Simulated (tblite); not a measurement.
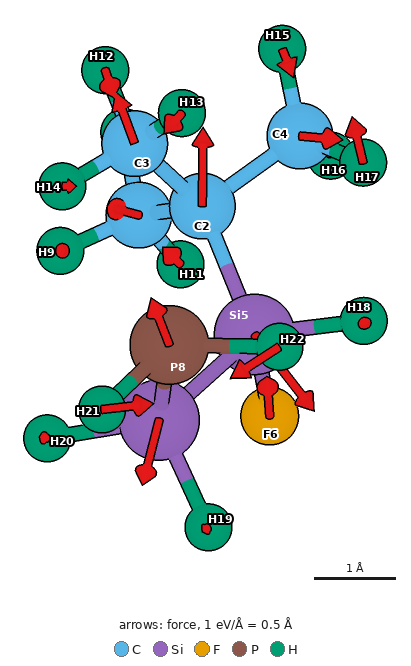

Starting geometry of C₄H₁₄FPSi₂ with the computed forces as red arrows. A ball-and-stick model, seen from a free direction.

The calculation used GFN2-xTB geometry optimisation, gas phase in tblite. 

Is this structure relaxed? If not, where do the atoms go?

It isn't relaxed: the largest force vector, on a Si atom, is 2.75 eV/Å. The final displacements have little in common with the starting forces (cosine between the two patterns 0.09). Over 235 geometry steps the energy falls by 1.375 eV. An H atom moves most after the best rigid fit: 1.76 Å. Largest moves by element: H 1.76 Å, P 1.55 Å, C 0.89 Å, F 0.81 Å, Si 0.47 Å. Among the contacts that change: Si–Si 2.200 → 2.312 Å, C–Si 1.823 → 1.923 Å, F–Si 1.707 → 1.623 Å, H–P 1.459 → 1.383 Å. Bond angles that change, for instance: H–P–H 108.8° → 92.3°, Si–P–H 111.1° → 95.0°, Si–Si–H 107.1° → 118.9°. Among other motions, groups turn about C–Si by about 40°, Si–Si by about 30°, C–C by about 30°. The run took 5.7 s on 1 thread of Intel(R) Xeon(R) Platinum 8259CL CPU @ 2.50GHz (shared host).
